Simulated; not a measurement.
CH$_{7}$NOSi: molecular dynamics (part 1 of 3)

- system: CH$_{7}$NOSi
- method: RKS revPBE-D4/6-31G

It belongs to a series of runs on one base structure; here: dynamics from the start. Figures and captions count atoms from 1; the log counts them from 0 in places.

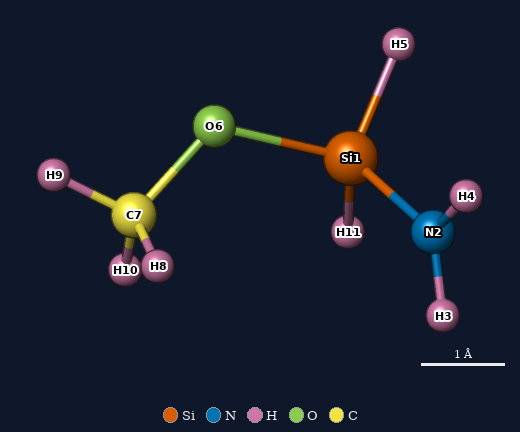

*The starting structure (ball-and-stick view, seen at an oblique angle; atoms are numbered from 1 in the order of the input).*

Bond lengths as drawn: C–H 1.10 to 1.11 Å, C–O 1.46 Å, H–N 1.02 Å, H–Si 1.50 to 1.52 Å, N–Si 1.77 Å and O–Si 1.76 Å.

Input:
```yaml
crystal:
  periodic: [false, false, false]
  atoms:
    - { symbol: Si, position_ang: [0.100931, -0.000617, -0.046607] }
    - { symbol: "N", position_ang: [-0.127151, -0.14909, 1.699849] }
    - { symbol: H, position_ang: [-0.83195, -0.753891, 2.111724] }
    - { symbol: H, position_ang: [0.351651, 0.444732, 2.37129] }
    - { symbol: H, position_ang: [1.550634, 0.259904, -0.354083] }
    - { symbol: O, position_ang: [-0.6777, 1.366747, -0.840105] }
    - { symbol: C, position_ang: [-2.137439, 1.472655, -0.866072] }
    - { symbol: H, position_ang: [-2.551001, 1.618303, 0.150002] }
    - { symbol: H, position_ang: [-2.384314, 2.349309, -1.483946] }
    - { symbol: H, position_ang: [-2.606128, 0.573392, -1.314963] }
    - { symbol: H, position_ang: [-0.459232, -1.294542, -0.617689] }
basis:
  gaussian: { orbitals: "6-31G" }
hamiltonian:
  xc: revpbe
  dispersion: d4
md:
  timestep: 0.5
  n_steps: 250
  ensemble: nvt_langevin
  temperature: 700.0
  initial_velocities: maxwell_boltzmann
  seed: 151667
  friction: 0.01
```

Launched with:
```bash
dft run input.yaml --threads 1 --pin off --max-ram 2048MiB --backend cpu --events-out ev --progress --plain --runs-dir out
```

Log:
```
Engine: dft, x86_64-unknown-linux-gnu
Functional definition: revPBE
  parameter kappa = 1.245
  parameter beta = 0.06672455060314922
  exchange = pbe_x(kappa = kappa, mu = beta*pi^2/3)
  correlation = pbe_c(beta = beta)
759 factors; integrals over basis functions are off by at most 1.6e-4 eV
mean field evaluation 1: about -12549.7731 eV, gradient 7.3e1 eV
mean field evaluation 2: about -12507.9065 eV, gradient 1.5e2 eV
mean field evaluation 4: about -12560.2936 eV, gradient 1.7e1 eV
mean field evaluation 8: about -12560.8639 eV, gradient 1.5e-1 eV
mean field -12560.86397871 eV, -461.6032371581 hartree, gradient 6.4e-5 eV, S^2 0.000000; 0 other end points of the search recorded, 0 dependent functions left out
the calculation of the forces begins
reference -12560.86401860 eV, -461.6032386242 hartree; 21, 21 occupied and 33, 33 virtual orbitals, 759 factors
md step     0: t =     0.00 fs  T =   636.4 K  F+E_penalty+E_count = -12561.44699954 eV  E_kin = 0.904820 eV  (24 SCF iters)
these checks for a lower state are left out or cut short: starts, cluster_reference, orbital_swaps, neighbouring_geometries, increment
759 factors; integrals over basis functions are off by at most 1.6e-4 eV
mean field evaluation 16: about -12560.8556 eV, gradient 1.1e0 eV
mean field -12560.84923952 eV, -461.6026955028 hartree, gradient 1.5e-5 eV, S^2 0.000000; 0 other end points of the search recorded, 0 dependent functions left out
the calculation of the forces begins
reference -12560.84927947 eV, -461.6026969711 hartree; 21, 21 occupied and 33, 33 virtual orbitals, 759 factors
md step     1: t =     0.50 fs  T =   589.2 K  F+E_penalty+E_count = -12561.43099649 eV  E_kin = 0.837803 eV  (28 SCF iters, 3 dispersion substeps)
[... from here on the SCF iterations and repeated set-up lines of each step are left out, up to the last step ...]
md step     2: t =     1.00 fs  T =   552.3 K  F+E_penalty+E_count = -12561.38757357 eV  E_kin = 0.785343 eV  (28 SCF iters, 3 dispersion substeps)
md step     3: t =     1.50 fs  T =   477.9 K  F+E_penalty+E_count = -12561.32551804 eV  E_kin = 0.679552 eV  (28 SCF iters, 3 dispersion substeps)
md step     4: t =     2.00 fs  T =   436.7 K  F+E_penalty+E_count = -12561.25449892 eV  E_kin = 0.620938 eV  (28 SCF iters, 3 dispersion substeps)
md step     5: t =     2.50 fs  T =   379.0 K  F+E_penalty+E_count = -12561.18431085 eV  E_kin = 0.538953 eV  (28 SCF iters, 3 dispersion substeps)
md step     6: t =     3.00 fs  T =   345.1 K  F+E_penalty+E_count = -12561.12399220 eV  E_kin = 0.490660 eV  (28 SCF iters, 3 dispersion substeps)
md step     7: t =     3.50 fs  T =   288.3 K  F+E_penalty+E_count = -12561.08040375 eV  E_kin = 0.409955 eV  (27 SCF iters, 3 dispersion substeps)
md step     8: t =     4.00 fs  T =   264.8 K  F+E_penalty+E_count = -12561.05218534 eV  E_kin = 0.376536 eV  (28 SCF iters, 3 dispersion substeps)
md step     9: t =     4.50 fs  T =   275.5 K  F+E_penalty+E_count = -12561.03841845 eV  E_kin = 0.391746 eV  (27 SCF iters, 3 dispersion substeps)
md step    10: t =     5.00 fs  T =   286.4 K  F+E_penalty+E_count = -12561.03520901 eV  E_kin = 0.407197 eV  (28 SCF iters, 3 dispersion substeps)
md step    11: t =     5.50 fs  T =   278.2 K  F+E_penalty+E_count = -12561.03752228 eV  E_kin = 0.395589 eV  (28 SCF iters, 3 dispersion substeps)
md step    12: t =     6.00 fs  T =   268.5 K  F+E_penalty+E_count = -12561.04125406 eV  E_kin = 0.381720 eV  (28 SCF iters, 3 dispersion substeps)
md step    13: t =     6.50 fs  T =   266.1 K  F+E_penalty+E_count = -12561.04333452 eV  E_kin = 0.378420 eV  (28 SCF iters, 3 dispersion substeps)
md step    14: t =     7.00 fs  T =   269.3 K  F+E_penalty+E_count = -12561.04126213 eV  E_kin = 0.382950 eV  (27 SCF iters, 3 dispersion substeps)
md step    15: t =     7.50 fs  T =   256.9 K  F+E_penalty+E_count = -12561.03670499 eV  E_kin = 0.365289 eV  (27 SCF iters, 3 dispersion substeps)
md step    16: t =     8.00 fs  T =   271.5 K  F+E_penalty+E_count = -12561.03408850 eV  E_kin = 0.386103 eV  (28 SCF iters, 3 dispersion substeps)
md step    17: t =     8.50 fs  T =   292.6 K  F+E_penalty+E_count = -12561.03709643 eV  E_kin = 0.416033 eV  (27 SCF iters, 3 dispersion substeps)
md step    18: t =     9.00 fs  T =   324.4 K  F+E_penalty+E_count = -12561.04844116 eV  E_kin = 0.461305 eV  (28 SCF iters, 3 dispersion substeps)
md step    19: t =     9.50 fs  T =   326.6 K  F+E_penalty+E_count = -12561.06465169 eV  E_kin = 0.464383 eV  (28 SCF iters, 3 dispersion substeps)
md step    20: t =    10.00 fs  T =   334.0 K  F+E_penalty+E_count = -12561.08170161 eV  E_kin = 0.474840 eV  (28 SCF iters, 3 dispersion substeps)
md step    21: t =    10.50 fs  T =   365.8 K  F+E_penalty+E_count = -12561.10002858 eV  E_kin = 0.520069 eV  (28 SCF iters, 3 dispersion substeps)
md step    22: t =    11.00 fs  T =   323.3 K  F+E_penalty+E_count = -12561.11153791 eV  E_kin = 0.459659 eV  (28 SCF iters, 3 dispersion substeps)
md step    23: t =    11.50 fs  T =   318.0 K  F+E_penalty+E_count = -12561.10874612 eV  E_kin = 0.452203 eV  (28 SCF iters, 3 dispersion substeps)
md step    24: t =    12.00 fs  T =   328.3 K  F+E_penalty+E_count = -12561.09160661 eV  E_kin = 0.466828 eV  (28 SCF iters, 3 dispersion substeps)
md step    25: t =    12.50 fs  T =   291.4 K  F+E_penalty+E_count = -12561.06638344 eV  E_kin = 0.414281 eV  (29 SCF iters, 3 dispersion substeps)
md step    26: t =    13.00 fs  T =   261.1 K  F+E_penalty+E_count = -12561.04021393 eV  E_kin = 0.371183 eV  (29 SCF iters, 3 dispersion substeps)
md step    27: t =    13.50 fs  T =   277.7 K  F+E_penalty+E_count = -12561.01766673 eV  E_kin = 0.394807 eV  (29 SCF iters, 3 dispersion substeps)
md step    28: t =    14.00 fs  T =   260.2 K  F+E_penalty+E_count = -12561.00146968 eV  E_kin = 0.370004 eV  (29 SCF iters, 3 dispersion substeps)
md step    29: t =    14.50 fs  T =   295.3 K  F+E_penalty+E_count = -12560.99313450 eV  E_kin = 0.419840 eV  (29 SCF iters, 3 dispersion substeps)
md step    30: t =    15.00 fs  T =   295.0 K  F+E_penalty+E_count = -12560.99219516 eV  E_kin = 0.419511 eV  (28 SCF iters, 3 dispersion substeps)
md step    31: t =    15.50 fs  T =   311.7 K  F+E_penalty+E_count = -12560.99835323 eV  E_kin = 0.443224 eV  (28 SCF iters, 3 dispersion substeps)
md step    32: t =    16.00 fs  T =   332.3 K  F+E_penalty+E_count = -12561.01178671 eV  E_kin = 0.472499 eV  (28 SCF iters, 3 dispersion substeps)
md step    33: t =    16.50 fs  T =   370.1 K  F+E_penalty+E_count = -12561.02703319 eV  E_kin = 0.526268 eV  (28 SCF iters, 3 dispersion substeps)
md step    34: t =    17.00 fs  T =   398.7 K  F+E_penalty+E_count = -12561.03933194 eV  E_kin = 0.566859 eV  (28 SCF iters, 3 dispersion substeps)
md step    35: t =    17.50 fs  T =   420.8 K  F+E_penalty+E_count = -12561.04679089 eV  E_kin = 0.598375 eV  (28 SCF iters, 3 dispersion substeps)
md step    36: t =    18.00 fs  T =   444.1 K  F+E_penalty+E_count = -12561.04421054 eV  E_kin = 0.631391 eV  (28 SCF iters, 3 dispersion substeps)
md step    37: t =    18.50 fs  T =   425.2 K  F+E_penalty+E_count = -12561.03182735 eV  E_kin = 0.604528 eV  (26 SCF iters, 3 dispersion substeps)
md step    38: t =    19.00 fs  T =   446.6 K  F+E_penalty+E_count = -12561.01231910 eV  E_kin = 0.635057 eV  (27 SCF iters, 3 dispersion substeps)
md step    39: t =    19.50 fs  T =   448.7 K  F+E_penalty+E_count = -12560.98896157 eV  E_kin = 0.637948 eV  (27 SCF iters, 3 dispersion substeps)
md step    40: t =    20.00 fs  T =   422.4 K  F+E_penalty+E_count = -12560.96614793 eV  E_kin = 0.600662 eV  (27 SCF iters, 3 dispersion substeps)
md step    41: t =    20.50 fs  T =   391.0 K  F+E_penalty+E_count = -12560.94271908 eV  E_kin = 0.555986 eV  (26 SCF iters, 3 dispersion substeps)
md step    42: t =    21.00 fs  T =   381.9 K  F+E_penalty+E_count = -12560.92135562 eV  E_kin = 0.542943 eV  (27 SCF iters, 3 dispersion substeps)
md step    43: t =    21.50 fs  T =   380.4 K  F+E_penalty+E_count = -12560.90409874 eV  E_kin = 0.540944 eV  (27 SCF iters, 3 dispersion substeps)
md step    44: t =    22.00 fs  T =   378.2 K  F+E_penalty+E_count = -12560.89172931 eV  E_kin = 0.537717 eV  (27 SCF iters, 3 dispersion substeps)
md step    45: t =    22.50 fs  T =   374.5 K  F+E_penalty+E_count = -12560.88888319 eV  E_kin = 0.532456 eV  (27 SCF iters, 3 dispersion substeps)
md step    46: t =    23.00 fs  T =   393.6 K  F+E_penalty+E_count = -12560.89488624 eV  E_kin = 0.559616 eV  (27 SCF iters, 3 dispersion substeps)
md step    47: t =    23.50 fs  T =   373.4 K  F+E_penalty+E_count = -12560.90442420 eV  E_kin = 0.530961 eV  (27 SCF iters, 3 dispersion substeps)
md step    48: t =    24.00 fs  T =   396.6 K  F+E_penalty+E_count = -12560.91573163 eV  E_kin = 0.563852 eV  (26 SCF iters, 3 dispersion substeps)
md step    49: t =    24.50 fs  T =   393.0 K  F+E_penalty+E_count = -12560.92481474 eV  E_kin = 0.558791 eV  (27 SCF iters, 3 dispersion substeps)
md step    50: t =    25.00 fs  T =   377.8 K  F+E_penalty+E_count = -12560.92931957 eV  E_kin = 0.537204 eV  (27 SCF iters, 3 dispersion substeps)
md step    51: t =    25.50 fs  T =   388.5 K  F+E_penalty+E_count = -12560.92835716 eV  E_kin = 0.552384 eV  (27 SCF iters, 3 dispersion substeps)
md step    52: t =    26.00 fs  T =   390.8 K  F+E_penalty+E_count = -12560.92328450 eV  E_kin = 0.555687 eV  (26 SCF iters, 3 dispersion substeps)
md step    53: t =    26.50 fs  T =   454.1 K  F+E_penalty+E_count = -12560.93092684 eV  E_kin = 0.645598 eV  (27 SCF iters, 3 dispersion substeps)
md step    54: t =    27.00 fs  T =   490.1 K  F+E_penalty+E_count = -12560.96175152 eV  E_kin = 0.696814 eV  (26 SCF iters, 3 dispersion substeps)
md step    55: t =    27.50 fs  T =   507.7 K  F+E_penalty+E_count = -12561.01113612 eV  E_kin = 0.721929 eV  (26 SCF iters, 3 dispersion substeps)
md step    56: t =    28.00 fs  T =   544.3 K  F+E_penalty+E_count = -12561.06896174 eV  E_kin = 0.773850 eV  (26 SCF iters, 3 dispersion substeps)
md step    57: t =    28.50 fs  T =   551.0 K  F+E_penalty+E_count = -12561.11624611 eV  E_kin = 0.783430 eV  (27 SCF iters, 3 dispersion substeps)
md step    58: t =    29.00 fs  T =   566.9 K  F+E_penalty+E_count = -12561.14129119 eV  E_kin = 0.805994 eV  (26 SCF iters, 3 dispersion substeps)
md step    59: t =    29.50 fs  T =   611.0 K  F+E_penalty+E_count = -12561.14263629 eV  E_kin = 0.868689 eV  (26 SCF iters, 3 dispersion substeps)
md step    60: t =    30.00 fs  T =   556.5 K  F+E_penalty+E_count = -12561.11838583 eV  E_kin = 0.791247 eV  (26 SCF iters, 3 dispersion substeps)
md step    61: t =    30.50 fs  T =   572.2 K  F+E_penalty+E_count = -12561.07831121 eV  E_kin = 0.813589 eV  (27 SCF iters, 3 dispersion substeps)
md step    62: t =    31.00 fs  T =   555.1 K  F+E_penalty+E_count = -12561.04066690 eV  E_kin = 0.789240 eV  (27 SCF iters, 3 dispersion substeps)
md step    63: t =    31.50 fs  T =   510.6 K  F+E_penalty+E_count = -12561.01526803 eV  E_kin = 0.726006 eV  (26 SCF iters, 3 dispersion substeps)
md step    64: t =    32.00 fs  T =   501.1 K  F+E_penalty+E_count = -12561.00354053 eV  E_kin = 0.712478 eV  (28 SCF iters, 3 dispersion substeps)
md step    65: t =    32.50 fs  T =   499.3 K  F+E_penalty+E_count = -12561.00362960 eV  E_kin = 0.709973 eV  (28 SCF iters, 3 dispersion substeps)
md step    66: t =    33.00 fs  T =   529.9 K  F+E_penalty+E_count = -12561.01118422 eV  E_kin = 0.753391 eV  (28 SCF iters, 3 dispersion substeps)
md step    67: t =    33.50 fs  T =   523.8 K  F+E_penalty+E_count = -12561.01322524 eV  E_kin = 0.744790 eV  (28 SCF iters, 3 dispersion substeps)
md step    68: t =    34.00 fs  T =   486.2 K  F+E_penalty+E_count = -12560.99840471 eV  E_kin = 0.691337 eV  (28 SCF iters, 3 dispersion substeps)
md step    69: t =    34.50 fs  T =   458.2 K  F+E_penalty+E_count = -12560.96099936 eV  E_kin = 0.651550 eV  (28 SCF iters, 3 dispersion substeps)
md step    70: t =    35.00 fs  T =   430.5 K  F+E_penalty+E_count = -12560.90194704 eV  E_kin = 0.612126 eV  (28 SCF iters, 3 dispersion substeps)
md step    71: t =    35.50 fs  T =   366.6 K  F+E_penalty+E_count = -12560.83106006 eV  E_kin = 0.521303 eV  (28 SCF iters, 3 dispersion substeps)
md step    72: t =    36.00 fs  T =   310.5 K  F+E_penalty+E_count = -12560.77115044 eV  E_kin = 0.441448 eV  (28 SCF iters, 3 dispersion substeps)
md step    73: t =    36.50 fs  T =   295.2 K  F+E_penalty+E_count = -12560.74676890 eV  E_kin = 0.419793 eV  (28 SCF iters, 3 dispersion substeps)
md step    74: t =    37.00 fs  T =   281.4 K  F+E_penalty+E_count = -12560.76763145 eV  E_kin = 0.400132 eV  (28 SCF iters, 3 dispersion substeps)
md step    75: t =    37.50 fs  T =   313.1 K  F+E_penalty+E_count = -12560.81662818 eV  E_kin = 0.445224 eV  (28 SCF iters, 3 dispersion substeps)
md step    76: t =    38.00 fs  T =   367.5 K  F+E_penalty+E_count = -12560.87123633 eV  E_kin = 0.522559 eV  (28 SCF iters, 3 dispersion substeps)
md step    77: t =    38.50 fs  T =   406.3 K  F+E_penalty+E_count = -12560.91705228 eV  E_kin = 0.577642 eV  (25 SCF iters, 3 dispersion substeps)
md step    78: t =    39.00 fs  T =   467.5 K  F+E_penalty+E_count = -12560.94473665 eV  E_kin = 0.664689 eV  (28 SCF iters, 3 dispersion substeps)
md step    79: t =    39.50 fs  T =   473.5 K  F+E_penalty+E_count = -12560.95580120 eV  E_kin = 0.673316 eV  (28 SCF iters, 3 dispersion substeps)
md step    80: t =    40.00 fs  T =   470.9 K  F+E_penalty+E_count = -12560.96025983 eV  E_kin = 0.669542 eV  (28 SCF iters, 3 dispersion substeps)
md step    81: t =    40.50 fs  T =   466.8 K  F+E_penalty+E_count = -12560.96961907 eV  E_kin = 0.663707 eV  (29 SCF iters, 3 dispersion substeps)
md step    82: t =    41.00 fs  T =   478.2 K  F+E_penalty+E_count = -12560.99179037 eV  E_kin = 0.679926 eV  (29 SCF iters, 3 dispersion substeps)
md step    83: t =    41.50 fs  T =   523.4 K  F+E_penalty+E_count = -12561.02912278 eV  E_kin = 0.744225 eV  (27 SCF iters, 3 dispersion substeps)
md step    84: t =    42.00 fs  T =   589.2 K  F+E_penalty+E_count = -12561.08124178 eV  E_kin = 0.837808 eV  (27 SCF iters, 3 dispersion substeps)
md step    85: t =    42.50 fs  T =   687.0 K  F+E_penalty+E_count = -12561.13683594 eV  E_kin = 0.976835 eV  (28 SCF iters, 3 dispersion substeps)
md step    86: t =    43.00 fs  T =   669.4 K  F+E_penalty+E_count = -12561.17774569 eV  E_kin = 0.951739 eV  (28 SCF iters, 3 dispersion substeps)
md step    87: t =    43.50 fs  T =   701.0 K  F+E_penalty+E_count = -12561.19276281 eV  E_kin = 0.996726 eV  (28 SCF iters, 3 dispersion substeps)
md step    88: t =    44.00 fs  T =   716.9 K  F+E_penalty+E_count = -12561.18028219 eV  E_kin = 1.019401 eV  (28 SCF iters, 3 dispersion substeps)
md step    89: t =    44.50 fs  T =   715.2 K  F+E_penalty+E_count = -12561.14165445 eV  E_kin = 1.016873 eV  (28 SCF iters, 3 dispersion substeps)
md step    90: t =    45.00 fs  T =   696.2 K  F+E_penalty+E_count = -12561.08450491 eV  E_kin = 0.989958 eV  (28 SCF iters, 3 dispersion substeps)
md step    91: t =    45.50 fs  T =   628.9 K  F+E_penalty+E_count = -12561.02576920 eV  E_kin = 0.894266 eV  (27 SCF iters, 3 dispersion substeps)
md step    92: t =    46.00 fs  T =   595.0 K  F+E_penalty+E_count = -12560.97891718 eV  E_kin = 0.846024 eV  (28 SCF iters, 3 dispersion substeps)
md step    93: t =    46.50 fs  T =   570.9 K  F+E_penalty+E_count = -12560.95515289 eV  E_kin = 0.811682 eV  (28 SCF iters, 3 dispersion substeps)
md step    94: t =    47.00 fs  T =   557.7 K  F+E_penalty+E_count = -12560.95684245 eV  E_kin = 0.792979 eV  (28 SCF iters, 3 dispersion substeps)
md step    95: t =    47.50 fs  T =   607.0 K  F+E_penalty+E_count = -12560.96345213 eV  E_kin = 0.863137 eV  (26 SCF iters, 3 dispersion substeps)
md step    96: t =    48.00 fs  T =   618.6 K  F+E_penalty+E_count = -12560.95650935 eV  E_kin = 0.879552 eV  (27 SCF iters, 3 dispersion substeps)
md step    97: t =    48.50 fs  T =   611.2 K  F+E_penalty+E_count = -12560.93183750 eV  E_kin = 0.869001 eV  (27 SCF iters, 3 dispersion substeps)
md step    98: t =    49.00 fs  T =   568.8 K  F+E_penalty+E_count = -12560.89011478 eV  E_kin = 0.808768 eV  (27 SCF iters, 3 dispersion substeps)
md step    99: t =    49.50 fs  T =   513.4 K  F+E_penalty+E_count = -12560.84040733 eV  E_kin = 0.730014 eV  (27 SCF iters, 3 dispersion substeps)
md step   100: t =    50.00 fs  T =   478.7 K  F+E_penalty+E_count = -12560.80049074 eV  E_kin = 0.680586 eV  (27 SCF iters, 3 dispersion substeps)
md step   101: t =    50.50 fs  T =   425.5 K  F+E_penalty+E_count = -12560.78561351 eV  E_kin = 0.605066 eV  (28 SCF iters, 3 dispersion substeps)
md step   102: t =    51.00 fs  T =   465.0 K  F+E_penalty+E_count = -12560.79674991 eV  E_kin = 0.661221 eV  (28 SCF iters, 3 dispersion substeps)
md step   103: t =    51.50 fs  T =   482.6 K  F+E_penalty+E_count = -12560.82370344 eV  E_kin = 0.686207 eV  (28 SCF iters, 3 dispersion substeps)
md step   104: t =    52.00 fs  T =   494.5 K  F+E_penalty+E_count = -12560.86176012 eV  E_kin = 0.703165 eV  (28 SCF iters, 3 dispersion substeps)
md step   105: t =    52.50 fs  T =   490.6 K  F+E_penalty+E_count = -12560.90437003 eV  E_kin = 0.697586 eV  (28 SCF iters, 3 dispersion substeps)
md step   106: t =    53.00 fs  T =   501.9 K  F+E_penalty+E_count = -12560.93867791 eV  E_kin = 0.713596 eV  (27 SCF iters, 3 dispersion substeps)
```

Cost: a run of the revPBE-D4/6-31G dynamics calculation behind this (11 atoms in its input) took 4 min of wall time on one thread of AMD EPYC 9R45 (Zen 5), with a peak memory of 0.12 GiB. The host was shared with other jobs. The program was a development build.
